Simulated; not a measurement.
**Pt(111) / 4 layers Al(111) / Pt(111): conductance against the set of pseudopotentials**

A convergence study of Pt(111) / 4 layers Al(111) / Pt(111) over the set of pseudopotentials.

Method: unnamed-code plane-wave DFT, PBE, JTH PAW files; ballistic transport by layer matching (Landauer), zero bias, in the first sound run; inputs show where later runs differ, in the unnamed code.

**1. Set-up**

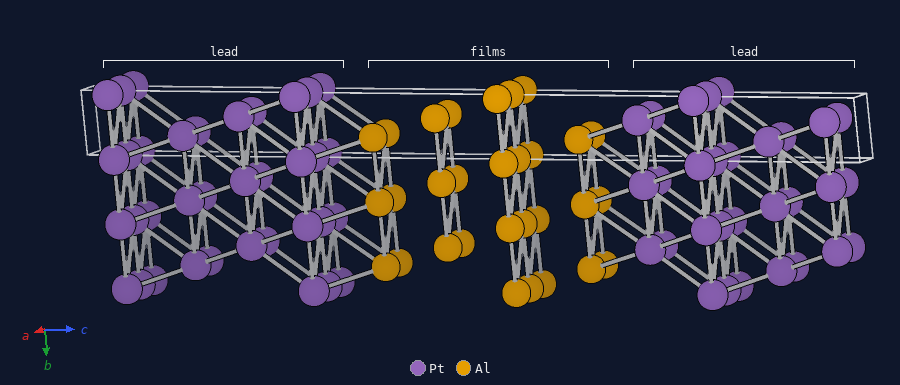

The cell as given, from the side, with the c axis across the page (platinum purple, aluminium orange). 2×3×1 cells are drawn. Some periodic images of atoms are drawn too.

The cell holds 12 atoms: 8 Pt and 4 Al. Its edges and angles: a = 2.773 Å, b = 2.773 Å, c = 28.074 Å, α = 90.0°, β = 90.0°, γ = 120.0°. It derives from Pt and Al. Regions: lead, 8 atoms (8 Pt); films, 4 atoms (4 Al). The structure is stacked along c, and the current runs across the ab planes.

**2. Rung 1**

This rung of a ladder sets the set of pseudopotentials to jth, with a cutoff of 750 eV. Energies from -0.27 to 0.27 eV in steps of 0.036 eV cover the slope of the Fermi function at 300 K, so the program can form a conductance.

input.yaml reads:

```yaml
crystal:
  lattice:
    - [2.7731313745, 0.0, 0.0]
    - [-1.3865656872, 2.4016022183, 0.0]
    - [0.0, 0.0, 28.0735824824]
  atoms:
    - { symbol: Pt, position: [0.0, 0.0, 0.0403270991] }
    - { symbol: Pt, position: [0.3333333333, 0.6666666667, 0.1209812973] }
    - { symbol: Pt, position: [0.6666666667, 0.3333333333, 0.2016354955] }
    - { symbol: Pt, position: [0.0, 0.0, 0.2822896937] }
    - { symbol: Al, position: [0.3333333333, 0.6666666667, 0.3669625946] }
    - { symbol: Al, position: [0.6666666667, 0.3333333333, 0.4556541982] }
    - { symbol: Al, position: [0.0, 0.0, 0.5443458018] }
    - { symbol: Al, position: [0.3333333333, 0.6666666667, 0.6330374054] }
    - { symbol: Pt, position: [0.6666666667, 0.3333333333, 0.7177103063] }
    - { symbol: Pt, position: [0.0, 0.0, 0.7983645045] }
    - { symbol: Pt, position: [0.3333333333, 0.6666666667, 0.8790187027] }
    - { symbol: Pt, position: [0.6666666667, 0.3333333333, 0.9596729009] }
kpoints:
  mp_grid: { grid: [13, 13, 1] }
hamiltonian:
  xc: pbe
  pseudopotentials: { kind: paw, source: jth }
scf:
  occupations: { method: fermi_dirac, width: 0.1 }
output:
  transmission:
    leads: [[0, 1]]
    kmesh: [20, 20]
    e_range: [-0.27, 0.27]
    de: 0.036
```

The run is started by

```sh
$ dft run input.yaml --threads 4 --pin off --max-ram 8192MiB --backend cpu --events-out ev --progress --plain --runs-dir out
```

Numbers of over 12 decimals in the logs are rounded to 6 here.

Output:

```text
Warning: <dir> the checks of this Pt dataset prove no rule for summing its radial tables, as where they were carried onto another mesh than they were made on, and Gregory's rule is taken, under which a leading mesh point left out moves its sums only by what lay on the interval it spanned. That does not make them correct, and they differ from Quantum ESPRESSO's on this file; a re-export a fraction of a mesh step off can move them. hamiltonian.pseudopotentials.radial_quadrature: simpson_from_first_knot sums it by `pw.x`'s rule; on a PAW file no value gives `pw.x`'s numbers. What more to know: hamiltonian.pseudopotentials.radial_quadrature, in the input reference
Warning: <dir> the checks of this Al dataset prove no rule for summing its radial tables, as where they were carried onto another mesh than they were made on, and Gregory's rule is taken, under which a leading mesh point left out moves its sums only by what lay on the interval it spanned. That does not make them correct, and they differ from Quantum ESPRESSO's on this file; a re-export a fraction of a mesh step off can move them. hamiltonian.pseudopotentials.radial_quadrature: simpson_from_first_knot sums it by `pw.x`'s rule; on a PAW file no value gives `pw.x`'s numbers. What more to know: hamiltonian.pseudopotentials.radial_quadrature, in the input reference
Engine: dft, aarch64-unknown-linux-gnu
Pseudopotentials: kind: paw
Pseudopotential: Pt, paw, valence charge 10, recommended cutoff 750 eV (normal), Pt.paw
Pseudopotential: Al, paw, valence charge 3, recommended cutoff 570 eV (normal), Al.paw
Functional definition: PBE
  parameter kappa = 0.804
  parameter beta = 0.066725
  exchange = pbe_x(kappa = kappa, mu = beta*pi^2/3)
  correlation = pbe_c(beta = beta)
Crystal: 12 atoms, lattice volume = 186.969 Å³
Basis set: ecut = 750 eV, 8753 PW (Γ)
Bands: 58, of which v1, the nominal top of the filled ones, is band 46 counted from 1 (45 counted from 0)
Symmetry: 12 space group operations
Space group: P-3m1 (ITA 164), of the structure as read, at distance tolerance 5.7e-5 Å
k-points: 21 of 169
Non-local potential: Pt, projectors of the file, l = 0: 2, l = 1: 2, l = 2: 2
Non-local potential: Al, projectors of the file, l = 0: 2, l = 1: 2
PAW form: soft (Blöchl's): semilocal exchange-correlation on the pseudo side does not see the compensation charge
PAW one-centre angular grid: Pt, 590 points (default); XC on 64 Gauss nodes
PAW one-centre angular grid: Al, 110 points (default); XC on 64 Gauss nodes
Initial density: superposition of atomic densities (chi_scale 0.1, normalization cell, long waves of neutral atoms (reshape's long-wave potential 16.91 eV rms, cloud 2.57 Å wide))
Initial wavefunctions: pseudopotential atomic-orbital guess
Functional: x = pbe(κ = 0.804, μ = 0.219515), c = pbe(β = 0.066725)
SCF iter   1: F=—  HF=-83498.647018 eV  |F-HF|=—  |Δ(HF+E_count)|=         —  Δρ=1.12e-1  dr2=5.74e2  ethr=3.10e-3  ⟨swp⟩=8.6  Hψ=8380  notcnv=0
preconditioner: auto → Kerker (q_TF=auto, 2.424 Å⁻¹)  [metal: Δε(μ)=0.003 eV  Ē_g=5.619 eV  σ=0.100 eV  W_gap=0.01  n_scr=20 (ndim 8)  ℏωp=26.0 eV  f_vac=0.002  D(μ)=13.93/eV (n_scr^D=170)]
SCF iter   2: F=—  HF=-83491.684652 eV  |F-HF|=—  |Δ(HF+E_count)|=    6.96e0  Δρ=4.50e-2  dr2=9.68e1  ethr=3.10e-3  ⟨swp⟩=3.7  Hψ=3060  notcnv=0
SCF iter   3: F=—  HF=-83489.833758 eV  |F-HF|=—  |Δ(HF+E_count)|=    1.85e0  Δρ=1.10e-2  dr2=6.67e0  ethr=3.10e-3  ⟨swp⟩=3.0  Hψ=1613  notcnv=0  defer=1
SCF iter   4: F=—  HF=-83489.748108 eV  |F-HF|=—  |Δ(HF+E_count)|=   8.56e-2  Δρ=3.40e-3  dr2=9.89e-2  ethr=3.10e-3  ⟨swp⟩=1.0  Hψ=1306  notcnv=0  defer=2
SCF iter   5: F=—  HF=-83489.770036 eV  |F-HF|=—  |Δ(HF+E_count)|=   2.19e-2  Δρ=1.88e-3  dr2=3.65e-2  ethr=1.07e-4  ⟨swp⟩=2.4  Hψ=2239  notcnv=0  defer=6
SCF iter   6: F=—  HF=-83489.770057 eV  |F-HF|=—  |Δ(HF+E_count)|=   2.10e-5  Δρ=4.61e-4  dr2=4.54e-3  ethr=3.96e-5  ⟨swp⟩=1.2  Hψ=1436  notcnv=0  defer=6
SCF iter   7: F=—  HF=-83489.769929 eV  |F-HF|=—  |Δ(HF+E_count)|=   1.28e-4  Δρ=1.92e-4  dr2=8.85e-4  ethr=4.93e-6  ⟨swp⟩=1.7  Hψ=1651  notcnv=0  defer=6
SCF iter   8: F=—  HF=-83489.769924 eV  |F-HF|=—  |Δ(HF+E_count)|=   5.37e-6  Δρ=5.93e-5  dr2=2.24e-4  ethr=9.62e-7  ⟨swp⟩=1.0  Hψ=1208  notcnv=0  defer=6
SCF iter   9: F=—  HF=-83489.769927 eV  |F-HF|=—  |Δ(HF+E_count)|=   3.06e-6  Δρ=1.83e-5  dr2=2.18e-6  ethr=2.43e-7  ⟨swp⟩=1.0  Hψ=1208  notcnv=0  defer=6
SCF iter  10: F=—  HF=-83489.769990 eV  |F-HF|=—  |Δ(HF+E_count)|=   6.34e-5  Δρ=8.18e-6  dr2=4.38e-7  ethr=2.37e-9  ⟨swp⟩=2.9  Hψ=2651  notcnv=0  defer=6
SCF iter  11: F=—  HF=-83489.769990 eV  |F-HF|=—  |Δ(HF+E_count)|=   3.71e-8  Δρ=9.56e-6  dr2=1.78e-6  ethr=1.09e-10  ⟨swp⟩=10.0  Hψ=4398  notcnv=0  recentre
SCF iter  12: F=-83489.769990 eV  HF=-83489.769990 eV  |F-HF|=1.33e-8  |Δ(HF+E_count)|=   1.58e-8  Δρ=2.27e-6  dr2=1.52e-8  ethr=1.09e-10  ⟨swp⟩=1.0  Hψ=3473  notcnv=0
SCF 1 converged in 12 iterations: F = -83489.769990 eV  dr2 = 1.52e-8
  greatest PAW one-centre occupation: 0.810 electrons in one spin orbital (limit 2), on the Pt atom at site 8 (counted from 0), in its partial waves of l = 2
transmission: 212 of 2112 steps passed
transmission: 424 of 2112 steps passed
[...]
transmission: 2112 of 2112 steps passed
SCF converged after 12 iterations
Free energy (F): -83489.769990 eV
Harris-Foulkes:  -83489.769990 eV  (|F-HF|=1.33e-8)
Internal energy: -83489.295728 eV  (E = F + TS)
E sigma→0 (E₀):  -83489.532859 eV
Entropy (-TS):   -0.474263 eV (-39.522 meV/atom)
Fermi energy:    14.277585 eV
--- Per-component energies (eV) ---
  E_band       = 971.609618
  E_kinetic    = 1875.326148
  E_local      = -28836.518709  (includes V_loc(G=0)·N_el)
  E_nonlocal   = 1612.345126
  E_hartree    = 14132.438730
  E_xc         = -750.268414
  E_vxc        = -856.269386  (∫ρ·V_xc dr)
  E_paw        = -78390.115161  (= ΣΔE_a)
  E_vpaw       = -1088.144635  (= ΣTr[D̂ρ^β])
  E_aug_tail   = 0.000515  (compensation charges beyond the density's cutoff)
  E_ewald      = 6867.496036
  E_smearing   = -0.474263  (= −TS)
  E_closure    = 0.000000  (closes the sum)
  Σ components = -83489.769990   (vs F -83489.769990, Δ=0.00e0)
--- Band table (eV; the first three rows and the last of 21) ---
  k-point 0: bands = [... 42 lower, 12.7277, 12.7277, 13.0591, 13.0591, 13.0927, 13.5031, 13.5031, 13.9295, ... 8 higher]
  k-point 1: bands = [... 42 lower, 12.6814, 12.8143, 12.9171, 13.0921, 13.2662, 13.5214, 13.7951, 13.9465, ... 8 higher]
  k-point 2: bands = [... 42 lower, 12.6354, 12.8909, 13.1538, 13.2615, 13.5585, 13.6360, 13.9856, 14.2793, ... 8 higher]
  k-point 20: bands = [... 42 lower, 13.9612, 14.0227, 14.0651, 14.1845, 14.2255, 14.7172, 15.6289, 15.6622, ... 8 higher]
--- Transmission ---
  basis      : 109 plane waves across, 48 finite elements along
  points     : 44, standing for a mesh of 20 x 20
  filling    : by the input's occupations and mesh, since the crystals that have channels conduct as metals do. If one of these is a semiconductor, that mesh has misplaced its level
  energies   : 16 from -0.270000 to 0.270000 eV about the Fermi level, 0.036000 eV apart; the leads are filled to 0.000000 eV, and channels, transmission and decay are at 0.018000 eV
  crystal 0  : Pt1, at the sites [0, 1], period 2.2643 Å, over 18.11 Å; its Hamiltonian steps by up to 10.5 meV
    offset         : up to 0.0000 Å between an atom of the period and one for which it stands
    filled         : 7.5 meV over the level at which it is neutral
    channels       : 1.632500e0 a spin
    conductance    : 1.9731e15 S/m² at 300 K; may be off by some 0.0 % by where its bands' edges are placed, 6.0 % from the k-mesh, 1.2 % from the distance to neutral
    slowest decay  : 0.1350 /Å at (0.3500, 0.3000)
  junction   : crystal 0 to crystal 0, 0.68 to 26.49 Å
    transmission   : 6.459347e-1 a spin
    conductance    : 7.6097e14 S/m² at 300 K (8.5808e14 on every other point, 7.6354e14 on every other energy)
    error estimate : 0.3 % from the energy spacing and 0.6 % from band edges of the leads and from resonances (wavevectors taken as independent; lower de), 11.5 % from the k-mesh, 5.6 % from the steps of its leads' Hamiltonians or their offsets (lay more layers), 0.3 % from the distance to neutral
    resistance     : 8.0723e-4 Ω µm² beyond half of each lead's own
```

It took 1.7 min on 4 threads of Arm Neoverse V1, shared host; peak memory 1.1 GiB.

In the SCF lines HF is the Harris–Foulkes energy and dr2 the Hartree energy of the density residual, in eV; the loop may stop once dr2 is under the threshold and the program's other checks hold. Hψ counts applications of the Hamiltonian.

This step gave:

- free energy: -83489.7700 eV
- energy at zero smearing: -83489.5329 eV
- Fermi energy: 14.28 eV
- cell area: 6.660 Å²
- step of the lead's potential: 10.5 meV
- ballistic conductance of the lead: 1.97e15 S/m²
- estimated errors of the lead's conductance: 0, 6, 1.2 % (band edges, k-mesh, distance from neutral)
- lead conductance per cell: 1.696 G₀
- conductance of the junction: 7.61e14 S/m²
- junction conductance per cell: 0.6541 G₀
- estimated errors of the junction's conductance: 0.3, 0.6, 11.5, 5.6, 0.3 % (energy step, band edges, k-mesh, leads' steps, distance from neutral)
- area resistance that the stack adds (contact term taken off, spin by spin): 0.8072 fΩ m²

Per spin. The transmission, zone mean by energy, zero at the Fermi level:

```
energy (eV)  transmission, zone mean
     -0.270                    0.636
     -0.234                    0.670
     -0.198                    0.665
     -0.162                    0.676
     -0.126                    0.672
     -0.090                    0.682
     -0.054                    0.677
     -0.018                    0.656
      0.018                    0.646
      0.054                    0.623
      0.090                    0.632
      0.126                    0.631
      0.162                    0.626
      0.198                    0.617
      0.234                    0.658
      0.270                    0.661
```

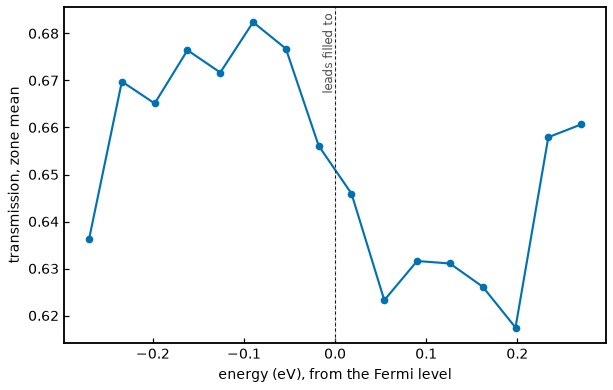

Transmission, zone mean against energy.

Per spin. The open channels, zone mean, lead by energy, zero at the Fermi level:

```
energy (eV)  open channels, zone mean, lead
     -0.270                            1.91
     -0.234                            1.93
     -0.198                            1.99
     -0.162                            2.09
     -0.126                            2.03
     -0.090                            1.96
     -0.054                            1.83
     -0.018                            1.76
      0.018                            1.63
      0.054                            1.57
      0.090                            1.48
      0.126                            1.40
      0.162                            1.36
      0.198                            1.25
      0.234                            1.15
      0.270                            1.10
```

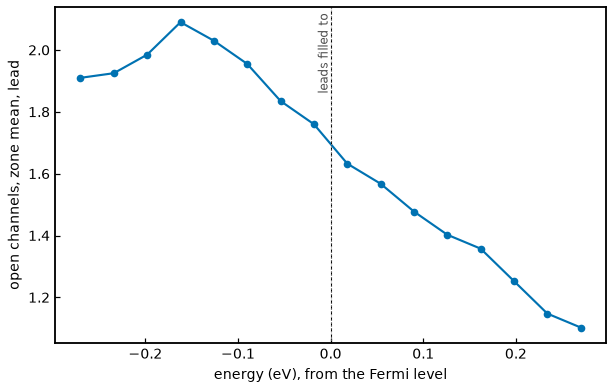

Open channels, zone mean, lead against energy.

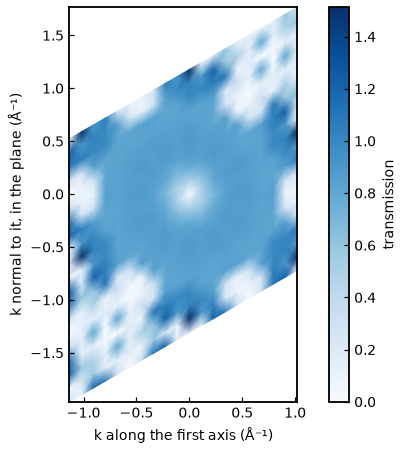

Transmission over k1 and k2. At -0.0180 eV from the Fermi level (the log's summary may quote the solved energy on the other side of it).

The lead's potential steps by 10 meV from period to period, small in itself. The program estimates the junction's conductance to 12 % from the k-mesh, 0.3 % from the leads' distance from neutral and 5.6 % from their steps.

By hand: 1/G − 1/G_lead = 1/0.7610 − 1/1.973 = 0.807 fΩ m² with G in 10¹⁵ S/m².

**3. Rung 2, cutoff 1142.88 eV**

This rung of a ladder sets the set of pseudopotentials to nc-default, with a cutoff of 1142.88 eV.

This step: unnamed-code plane-wave DFT, PBE, norm-conserving files; ballistic transport by layer matching (Landauer), zero bias (unnamed code).

Edit input.yaml of step 2 so:

```diff
@@ -22,3 +22,3 @@
   xc: pbe
-  pseudopotentials: { kind: paw, source: jth }
+  pseudopotentials: { kind: nc }
 scf:
```

Output:

```text
[...]
Crystal: 12 atoms, lattice volume = 186.969 Å³
Basis set: ecut = 1142.878222 eV, 16445 PW (Γ)
Bands: 94, of which v1, the nominal top of the filled ones, is band 78 counted from 1 (77 counted from 0)
Symmetry: 12 space group operations
[...]
k-points: 21 of 169
[...]
--- Transmission ---
  basis      : 163 plane waves across, 68 finite elements along
  points     : 44, standing for a mesh of 20 x 20
[...]
filled         : 6.5 meV over the level at which it is neutral
    channels       : 1.662500e0 a spin
[...]
slowest decay  : 0.1364 /Å at (0.3500, 0.3000)
  junction   : crystal 0 to crystal 0, -0.00 to 25.81 Å
    transmission   : 6.485924e-1 a spin
[...]
resistance     : 8.0803e-4 Ω µm² beyond half of each lead's own
[key lines of the parts left out:]
SCF converged after 13 iterations
Free energy (F): -29073.997905 eV
Fermi energy:    18.011837 eV
```

Run time: 6.3 min. Hardware: 4 threads; peak memory 2.3 GiB; 24 min of CPU time.

This step gave:

```
free energy                                                                : -29073.9979 eV
energy at zero smearing                                                    : -29073.7623 eV
Fermi energy                                                               : 18.01 eV
step of the lead's potential                                               : 10.4 meV
ballistic conductance of the lead                                          : 1.99e15 S/m²
estimated errors of the lead's conductance                                 : 0, 5.9, 1 % (band edges, k-mesh, distance from neutral)
lead conductance per cell                                                  : 1.709 G₀
conductance of the junction                                                : 7.63e14 S/m²
junction conductance per cell                                              : 0.6561 G₀
estimated errors of the junction's conductance                             : 0.1, 1.5, 11.4, 40.9, 0.3 % (energy step, band edges, k-mesh, leads' steps, distance from neutral)
area resistance that the stack adds (contact term taken off, spin by spin) : 0.8080 fΩ m²
```

The conductance of the junction is 7.6e14 S/m², 0.31 % over the 7.6e14 S/m² of the last finished run, within the error estimates, leads' steps apart, of 12 and 11 %. The estimate from the leads' steps, 41 %, is larger still.

**4. Rung 3, cutoff 1142.88 eV**

This rung of a ladder sets the set of pseudopotentials to nc-standard, with a cutoff of 1142.88 eV.

This step: unnamed-code plane-wave DFT, PBE, norm-conserving files (standard); ballistic transport by layer matching (Landauer), zero bias (unnamed code).

Edit input.yaml of step 3 so:

```diff
@@ -22,3 +22,3 @@
   xc: pbe
-  pseudopotentials: { kind: nc }
+  pseudopotentials: { kind: nc, accuracy: standard }
 scf:
```

Output:

```text
[...]
Crystal: 12 atoms, lattice volume = 186.969 Å³
Basis set: ecut = 1142.878222 eV, 16445 PW (Γ)
Bands: 94, of which v1, the nominal top of the filled ones, is band 78 counted from 1 (77 counted from 0)
Symmetry: 12 space group operations
[...]
k-points: 21 of 169
[...]
--- Transmission ---
  basis      : 163 plane waves across, 68 finite elements along
  points     : 44, standing for a mesh of 20 x 20
[...]
filled         : 6.4 meV over the level at which it is neutral
    channels       : 1.662500e0 a spin
[...]
slowest decay  : 0.1363 /Å at (0.3500, 0.3000)
  junction   : crystal 0 to crystal 0, -0.00 to 25.81 Å
    transmission   : 6.483731e-1 a spin
[...]
resistance     : 8.0822e-4 Ω µm² beyond half of each lead's own
[key lines of the parts left out:]
SCF converged after 13 iterations
Free energy (F): -28682.088112 eV
Fermi energy:    17.986643 eV
```

Elapsed: 6.1 min, on 4 threads; peak memory 2.3 GiB; 23 min of CPU time.

Numbers from this step:

| Item | Value |
| --- | --- |
| free energy | -28682.0881 eV |
| energy at zero smearing | -28681.8521 eV |
| Fermi energy | 17.99 eV |
| lead conductance per cell | 1.710 G₀ |
| junction conductance per cell | 0.6562 G₀ |
| estimated errors of the junction's conductance | 0.2, 1.2, 11.4, 5.4, 0.3 % (energy step, band edges, k-mesh, leads' steps, distance from neutral) |
| area resistance that the stack adds (contact term taken off, spin by spin) | 0.8082 fΩ m² |

Per spin. Table of transmission, zone mean by energy, zero at the Fermi level:

```
energy (eV)  transmission, zone mean
     -0.270                    0.632
     -0.234                    0.669
     -0.198                    0.669
     -0.162                    0.681
     -0.126                    0.672
     -0.090                    0.689
     -0.054                    0.665
     -0.018                    0.663
      0.018                    0.648
      0.054                    0.638
      0.090                    0.634
      0.126                    0.633
      0.162                    0.629
      0.198                    0.630
      0.234                    0.660
      0.270                    0.661
```

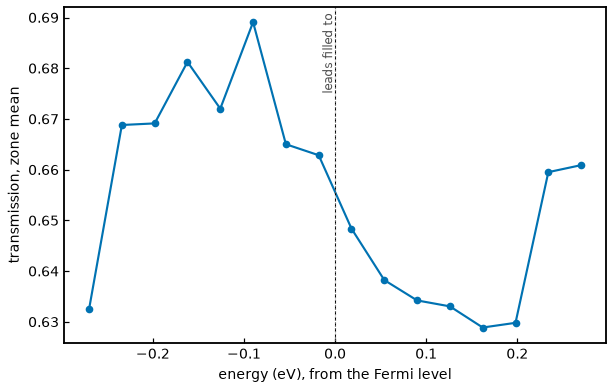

Transmission, zone mean against energy.

The conductance of the junction is 7.6e14 S/m², 0.010 % over the 7.6e14 S/m² of the last finished run, within the error estimates, leads' steps apart, of 11 and 11 %.

[end of part 1 of 2]

[Logs are printed without paths, hosts, clocks, repeated set-up lines and the standing remarks that a program may print on its own settings, such as how far it seeks lower states.]

[Hosts, paths, dates, database ids (printed as entryN), source tags and the programs' standing remarks are cut or masked in the printed files.]
